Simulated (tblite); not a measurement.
```xyz
15
charge 0, multiplicity 1
Cl    2.4320   -2.3609    0.7252
B     2.0993   -0.6824    0.5880
Cl    3.3721    0.4259    0.4015
C     0.5641   -0.1934    0.6162
C    -0.2284   -0.7228   -0.5986
C    -1.6420   -0.1438   -0.5588
O    -1.6224    1.2645   -0.4553
B    -0.5756    1.8754    0.1386
O     0.4850    1.2291    0.6744
H     0.0682   -0.5824    1.5219
H     0.2643   -0.3869   -1.5136
H    -0.2565   -1.8114   -0.5831
H    -2.1959   -0.5513    0.2968
H    -2.1844   -0.3923   -1.4775
H    -0.5841    3.0406    0.2022
```

Work out the structure from the coordinates.

Formula C₃H₆B₂Cl₂O₂. As SMILES it reads `ClB(Cl)[C@@H]1CCOBO1`. Independent rings (smallest set): 1 of 6 members. Among its groups: B–H bond. The point group is C1. Coordination: 2 B trigonal planar; 3 C tetrahedral; 2 O bent.

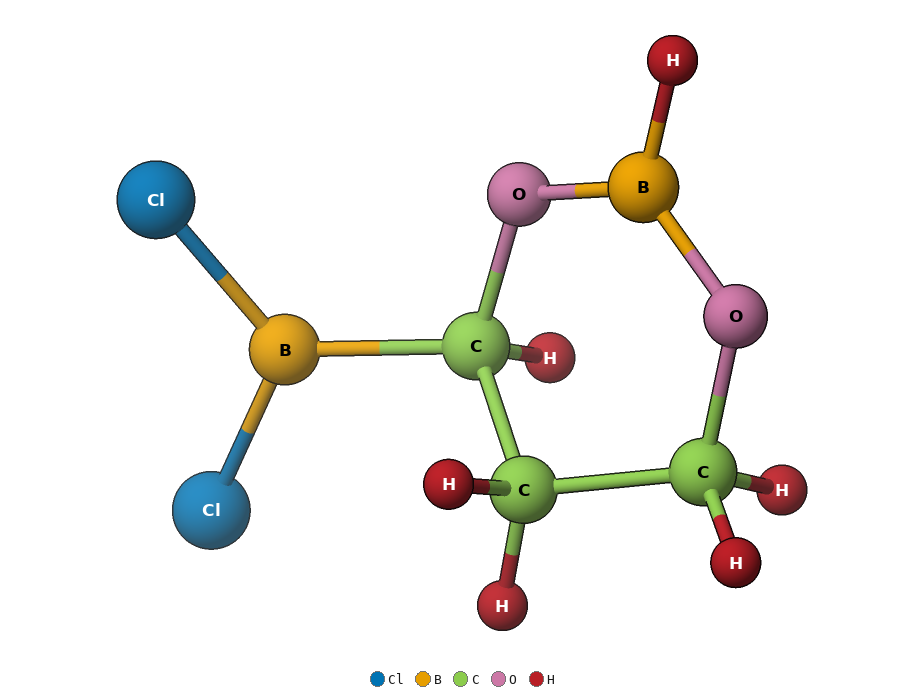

The picture comes from a calculation with tblite.

Cost: a run of the GFN2-xTB harmonic vibrations calculation behind this (15 atoms in its input) took 0.61 s on one thread of Arm Neoverse V1, with a peak memory of 0.18 GiB. The host was shared with other jobs, which can slow a run.
